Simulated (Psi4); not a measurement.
**CO₂: geometry relaxation (part 1 of 4)**

CO₂, computed with PBE/def2-TZVP, RKS (Psi4 1.11).

The geometry comes from this level: GFN2-xTB.

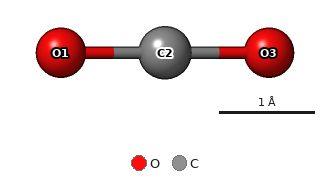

The input geometry (ball-and-stick view, seen at a tilt; atoms are numbered from 1 in the order of the input). Bond lengths as drawn: C–O 1.14 Å.

### Key numbers

```csv
quantity,value
outcome,converged
total energy,−188.479281 hartree
basis functions,93
HOMO,−9.02 eV
LUMO,−0.41 eV
dipole moment,0.00 D
hardware,"1 thread of Intel Xeon (Granite Rapids), 64 GiB of memory available, shared host"
wall time,24 s
peak memory,0.45 GiB
```

### Input file (co2.dat)
```
memory 1600 mb

molecule molecule1 {
  0 1
  O      0.367370    -1.079490     0.087210
  C      0.000170     0.000090     0.000100
  O     -0.367540     1.079400    -0.087300
  symmetry c1
}

set {
  reference rks
  puream true
  scf_type pk
  dft_radial_points 50
  dft_spherical_points 194
  g_convergence gau_tight
  geom_maxiter 50
}

e, wfn = optimize("pbe/def2-TZVP", return_wfn=True)
print_variables()
```

Launched with:
```bash
psi4 co2.dat co2.out -n 1
```

### Log
```
Psi4 1.11 release

gradient() will perform analytic gradient computation.

   => Loading Basis Set <=

    Name: DEF2-TZVP
    Role: ORBITAL
    Keyword: BASIS

         ---------------------------------------------------------
                                   SCF
                              RKS Reference
                        1 Threads,   1525 MiB Core
         ---------------------------------------------------------

  ==> Geometry <==

    Molecular point group: c1
    Full point group: Cs

    Geometry (in Angstrom), charge = 0, multiplicity = 1:

       Center              X                  Y                   Z               Mass
    ------------   -----------------  -----------------  -----------------  -----------------
         O            0.366328093586    -1.083357437011     0.000000000000    15.994914619570
         C            0.000213159160     0.000098525772     0.000000000000    12.000000000000
         O           -0.366488013784     1.083283519188    -0.000000000000    15.994914619570

  Running in c1 symmetry.

  Rotational constants: A = 18738734.72557  B =      0.40293  C =      0.40293 [cm^-1]
  Rotational constants: A = 561773134318.80249  B =  12079.56474  C =  12079.56448 [MHz]
  Nuclear repulsion =   59.228958234147981

  Charge       = 0
  Multiplicity = 1
  Electrons    = 22
  Nalpha       = 11
  Nbeta        = 11

  ==> Algorithm <==

  SCF Algorithm Type is PK.
  DIIS enabled.
  MOM disabled.
  Fractional occupation disabled.
  Guess Type is SAD.
  Energy threshold   = 1.00e-08
  Density threshold  = 1.00e-08
  Integral threshold = 1.00e-12

  ==> Primary Basis <==

  Basis Set: DEF2-TZVP
    Blend: DEF2-TZVP
    Number of shells: 33
    Number of basis functions: 93
    Number of Cartesian functions: 108
    Spherical Harmonics?: true
    Max angular momentum: 3

  ==> DFT Potential <==

   => LibXC <=

    Version 7.1.2

   => Composite Functional: PBE <=

    PBE GGA Exchange-Correlation Functional

    Deriv               =              1
    GGA                 =           TRUE
    Meta                =          FALSE

    Exchange Hybrid     =          FALSE
    MP2 Hybrid          =          FALSE

   => Exchange Functionals <=

    1.0000     XC_GGA_X_PBE

   => Correlation Functionals <=

    1.0000     XC_GGA_C_PBE

   => LibXC Density Thresholds  <==

    XC_GGA_C_PBE:  1.00E-12
    XC_GGA_X_PBE:  1.00E-15

   => Molecular Quadrature <=

    Radial Scheme          =       TREUTLER
    Pruning Scheme         =           NONE
    Nuclear Scheme         =       TREUTLER

    Blocking Scheme        =         OCTREE
    BS radius alpha        =              1
    Pruning alpha          =              1
    Radial Points          =             50
    Spherical Points       =            194
    Total Points           =          28482
    Total Blocks           =            278
    Max Points             =            255
    Max Functions          =             91
    Weights Tolerance      =       1.00E-15

  ==> Integral Setup <==

  Using in-core PK algorithm.
   Calculation information:
      Number of atoms:                   3
      Number of AO shells:              33
      Number of primitives:             60
      Number of atomic orbitals:       108
      Number of basis functions:        93

      Integral cutoff                 1.00e-12
      Number of threads:                 1

  Performing in-core PK
  Using 19110012 doubles for integral storage.
  We computed 150486 shell quartets total.
  Whereas there are 157641 unique shell quartets.

  ==> DiskJK: Disk-Based J/K Matrices <==

    J tasked:                  Yes
    K tasked:                   No
    wK tasked:                  No
    Memory [MiB]:             1074
    Schwarz Cutoff:          1E-12

  Cached 100.0% of DFT collocation blocks in 0.068 [GiB].

  Minimum eigenvalue in the overlap matrix is 4.2768168050E-04.
  Reciprocal condition number of the overlap matrix is 7.8840456245E-05.
    Using symmetric orthogonalization.

  ==> Pre-Iterations <==

  SCF Guess: Superposition of Atomic Densities via on-the-fly atomic UHF (no occupation information).

   -------------------------
    Irrep   Nso     Nmo
   -------------------------
     A         93      93
   -------------------------
    Total      93      93
   -------------------------

  ==> Iterations <==

                        Total Energy        Delta E     RMS |[F,P]|

   @RKS iter SAD:  -188.16081113141283   -1.88161e+02   0.00000e+00
   @RKS iter   1:  -188.30298264915783   -1.42172e-01   7.79583e-03 DIIS/ADIIS
   @RKS iter   2:  -188.03096971278575    2.72013e-01   1.22260e-02 DIIS/ADIIS
   @RKS iter   3:  -188.45990759172108   -4.28938e-01   2.16903e-03 DIIS/ADIIS
   @RKS iter   4:  -188.47596725348521   -1.60597e-02   2.51070e-04 DIIS/ADIIS
   @RKS iter   5:  -188.47619711217348   -2.29859e-04   1.51926e-05 DIIS
   @RKS iter   6:  -188.47619752197332   -4.09800e-07   8.47050e-06 DIIS
   @RKS iter   7:  -188.47619761965893   -9.76856e-08   6.37546e-06 DIIS
   @RKS iter   8:  -188.47619774832808   -1.28669e-07   1.59084e-07 DIIS
   @RKS iter   9:  -188.47619774842772   -9.96465e-11   8.11925e-09 DIIS
  Energy and wave function converged.

  ==> Post-Iterations <==

   Electrons on quadrature grid:
      Ntotal   =   22.0000098352 ; deviation = 9.835e-06

    Orbital Energies [Eh]
    ---------------------

    Doubly Occupied:

       1A    -18.824819     2A    -18.824804     3A    -10.047087
       4A     -1.078272     5A     -1.041707     6A     -0.500852
       7A     -0.472853     8A     -0.472853     9A     -0.464000
      10A     -0.332064    11A     -0.332064

    Virtual:

      12A     -0.000666    13A      0.003517    14A      0.003520
      15A      0.149609    16A      0.164992    17A      0.164992
      18A      0.265960    19A      0.332378    20A      0.394327
      21A      0.397654    22A      0.397654    23A      0.549620
      24A      0.549620    25A      0.563501    26A      0.563502
      27A      0.682106    28A      0.780749    29A      0.908370
      30A      0.932911    31A      0.932914    32A      1.244027
      33A      1.244246    34A      1.244254    35A      1.292625
      36A      1.318015    37A      1.318015    38A      1.598144
      39A      1.598144    40A      1.616046    41A      1.840709
      42A      1.840709    43A      1.924083    44A      1.924083
      45A      2.166408    46A      2.371060    47A      2.507509
      48A      2.507509    49A      2.590036    50A      2.590037
      51A      2.656586    52A      2.656586    53A      2.747596
      54A      2.747600    55A      2.802441    56A      2.841324
      57A      2.841329    58A      2.948646    59A      3.236711
      60A      3.286841    61A      3.286842    62A      3.572619
      63A      3.722057    64A      3.722058    65A      4.675404
      66A      4.799949    67A      4.943484    68A      4.943484
      69A      5.020418    70A      5.020418    71A      5.082248
      72A      5.082251    73A      5.706987    74A      5.707037
      75A      5.954019    76A      6.070232    77A      6.070232
      78A      6.143387    79A      6.143662    80A      6.161765
      81A      6.162006    82A      6.257683    83A      6.257683
      84A      6.612419    85A      6.612421    86A      6.758494
      87A      6.898051    88A      6.898051    89A      7.297500
      90A      7.481855    91A     23.861275    92A     43.539878
      93A     43.657748

    Final Occupation by Irrep:
              A
    DOCC [    11 ]
    NA   [    11 ]
    NB   [    11 ]

  @RKS Final Energy:  -188.47619774842772

   => Energetics <=

    Nuclear Repulsion Energy =             59.2289582341479814
    One-Electron Energy =                -374.6180075234851756
    Two-Electron Energy =                 149.3231518640896525
    DFT Exchange-Correlation Energy =     -22.4103003231801701
    Empirical Dispersion Energy =           0.0000000000000000
    VV10 Nonlocal Energy =                  0.0000000000000000
    Total Energy =                       -188.4761977484277224

Computation Completed

Properties will be evaluated at   0.000000,   0.000000,   0.000000 [a0]

Properties computed using the SCF density matrix

 Multipole Moments:

 ------------------------------------------------------------------------------------
     Multipole            Electronic (a.u.)      Nuclear  (a.u.)        Total (a.u.)
 ------------------------------------------------------------------------------------

 L = 1.  Multiply by 2.5417464519 to convert [e a0] to [Debye]
 Dipole X            :          0.0002265           -0.0000008            0.0002257
 Dipole Y            :          0.0002308           -0.0000004            0.0002305
 Dipole Z            :         -0.0000000           -0.0000000           -0.0000000
 Magnitude           :                                                    0.0003226

 ------------------------------------------------------------------------------------

	total time  =          2 seconds =       0.03 minutes

         ------------------------------------------------------------
                                   SCF GRAD
         ------------------------------------------------------------

  ==> Geometry <==

    Molecular point group: c1
    Full point group: Cs

    Geometry (in Angstrom), charge = 0, multiplicity = 1:

       Center              X                  Y                   Z               Mass
    ------------   -----------------  -----------------  -----------------  -----------------
         O            0.366328093586    -1.083357437011     0.000000000000    15.994914619570
         C            0.000213159160     0.000098525772     0.000000000000    12.000000000000
         O           -0.366488013784     1.083283519188    -0.000000000000    15.994914619570

  Nuclear repulsion =   59.228958234147981

  ==> Basis Set <==

  Basis Set: DEF2-TZVP
    Blend: DEF2-TZVP
    Number of shells: 33
    Number of basis functions: 93
    Number of Cartesian functions: 108
    Spherical Harmonics?: true
    Max angular momentum: 3

  ==> DirectJKGrad: Integral-Direct SCF Gradients <==

    Gradient:                    1
    J tasked:                  Yes
    K tasked:                   No
    wK tasked:                  No
    Integrals threads:           1
    Schwarz Cutoff:          1E-12

   => Molecular Quadrature <=

    Radial Scheme          =       TREUTLER
    Pruning Scheme         =           NONE
    Nuclear Scheme         =       TREUTLER

    Blocking Scheme        =         OCTREE
    BS radius alpha        =              1
    Pruning alpha          =              1
    Radial Points          =             50
    Spherical Points       =            194
    Total Points           =          28482
    Total Blocks           =            278
    Max Points             =            255
    Max Functions          =             91
    Weights Tolerance      =       1.00E-15

  -Total Gradient:
     Atom            X                  Y                   Z
    ------   -----------------  -----------------  -----------------
       1       -0.019550893561     0.057709844032    -0.000000000000
       2        0.000010420463     0.000157990846     0.000000000000
       3        0.019540606431    -0.057867794423     0.000000000000

	total time  =          2 seconds =       0.03 minutes

    			-----------------------------------------

    			 OPTKING 3.0: for geometry optimizations

    			        with contributions from

    			-----------------------------------------

	                            ===> Fragment 1 <==

	 Z (Atomic Numbers)          Masses                          Geom
	       8.000000            15.994915          0.69225977 -2.04724885  0.00000000
	       6.000000            12.000000          0.00040281  0.00018619  0.00000000
	       8.000000            15.994915         -0.69256197  2.04710917 -0.00000000

	 - Coordinate -           - BOHR/RAD -       - ANG/DEG -
	 R(1,2)           =         2.161170           1.143642
	 R(2,3)           =         2.161040           1.143573
	 L(1,2,3)         =         3.141031         179.967828
	 l(1,2,3)         =         3.141593         180.000000

	        --- Internal Coordinate Step in ANG or DEG, aJ/ANG or AJ/DEG ---
	-------------------------------------------------------------------------------
	           Coordinate      Previous         Force          Change          New
	           ----------      --------        ------          ------        ------
	               R(1,2)       1.14364        0.50200        0.02309       1.16673
	               R(2,3)       1.14357        0.50320        0.02313       1.16671
	             L(1,2,3)     179.96783        0.00001        0.02296     179.99079
	             l(1,2,3)     180.00000        0.00000        0.00000     180.00000
	-------------------------------------------------------------------------------

	                                 ==> Convergence Check <==

	Measures of convergence in internal coordinates in au.

	Criteria marked as inactive (o), active & met (*), and active & unmet ( ).

	----------------------------------------------------------------------------------------------~
	   Step    Total Energy     Delta E     Max Force     RMS Force      Max Disp      RMS Disp   ~
	----------------------------------------------------------------------------------------------~
	  Convergence Criteria              o    1.50e-05 *    1.00e-05 *    6.00e-05 *    4.00e-05 *~
	----------------------------------------------------------------------------------------------~
	     1    -188.47619775   -1.88e+02 o    6.11e-02      4.31e-02      4.37e-02      3.09e-02    ~
	----------------------------------------------------------------------------------------------

Next Geometry in Ang
	Fragment 1 (Ang)

	    O   0.3738020738  -1.1052184933   0.0000000000
	    C   0.0000746401   0.0000351075  -0.0000000000
	    O  -0.3738234749   1.1052079938   0.0000000000

    Structure for next step:
    Molecular point group: c1
    Full point group: C1v

    Geometry (in Angstrom), charge = 0, multiplicity = 1:

    O            0.000068191407    -0.000000000000    -1.166721573435
    C            0.000068191407     0.000000000000     0.000007922502
    O           -0.000119351224     0.000000000000     1.166715629669

gradient() will perform analytic gradient computation.

  ==> Geometry <==

    Molecular point group: c1
    Full point group: C1v

    Geometry (in Angstrom), charge = 0, multiplicity = 1:

       Center              X                  Y                   Z               Mass
    ------------   -----------------  -----------------  -----------------  -----------------
         O            0.000068191407    -0.000000000000    -1.166721573435    15.994914619570
         C            0.000068191407     0.000000000000     0.000007922502    12.000000000000
         O           -0.000119351224     0.000000000000     1.166715629669    15.994914619570

  Running in c1 symmetry.

  Rotational constants: A = 219688578.97660  B =      0.38713  C =      0.38713 [cm^-1]
  Rotational constants: A = 6586097908592.23535  B =  11605.74517  C =  11605.74515 [MHz]
  Nuclear repulsion =   58.055714974646222

  Charge       = 0
  Multiplicity = 1
  Electrons    = 22
  Nalpha       = 11
  Nbeta        = 11

  ==> Algorithm <==

  SCF Algorithm Type is PK.
  DIIS enabled.
  MOM disabled.
  Fractional occupation disabled.
  Guess Type is READ.
  Energy threshold   = 1.00e-08
  Density threshold  = 1.00e-08
  Integral threshold = 1.00e-12

   => Molecular Quadrature <=

    Radial Scheme          =       TREUTLER
    Pruning Scheme         =           NONE
    Nuclear Scheme         =       TREUTLER

    Blocking Scheme        =         OCTREE
    BS radius alpha        =              1
    Pruning alpha          =              1
    Radial Points          =             50
    Spherical Points       =            194
    Total Points           =          28482
    Total Blocks           =            269
    Max Points             =            256
    Max Functions          =             92
    Weights Tolerance      =       1.00E-15

   => Loading Basis Set <=

    Name: DEF2-TZVP
    Role: ORBITAL
    Keyword: BASIS

  Reading orbitals from file scr/co2.molecule1.162004.180.npy, no projection.

  ==> Integral Setup <==

  Using in-core PK algorithm.
   Calculation information:
      Number of atoms:                   3
      Number of AO shells:              33
      Number of primitives:             60
      Number of atomic orbitals:       108
      Number of basis functions:        93

      Integral cutoff                 1.00e-12
      Number of threads:                 1

  Performing in-core PK
  Using 19110012 doubles for integral storage.
  We computed 150254 shell quartets total.
  Whereas there are 157641 unique shell quartets.

  ==> DiskJK: Disk-Based J/K Matrices <==

    J tasked:                  Yes
    K tasked:                   No
    wK tasked:                  No
    Memory [MiB]:             1074
    Schwarz Cutoff:          1E-12

  Cached 100.0% of DFT collocation blocks in 0.068 [GiB].

  Minimum eigenvalue in the overlap matrix is 4.9545926417E-04.
  Reciprocal condition number of the overlap matrix is 9.2357302850E-05.
    Using symmetric orthogonalization.

  ==> Pre-Iterations <==

  SCF Guess: Orbitals guess was supplied from a previous computation.

   -------------------------------------------------------
    Irrep   Nso     Nmo     Nalpha   Nbeta   Ndocc  Nsocc
   -------------------------------------------------------
     A         93      93      11      11      11       0
   -------------------------------------------------------
    Total      93      93      11      11      11       0
   -------------------------------------------------------

  ==> Iterations <==

                        Total Energy        Delta E     RMS |[F,P]|
```
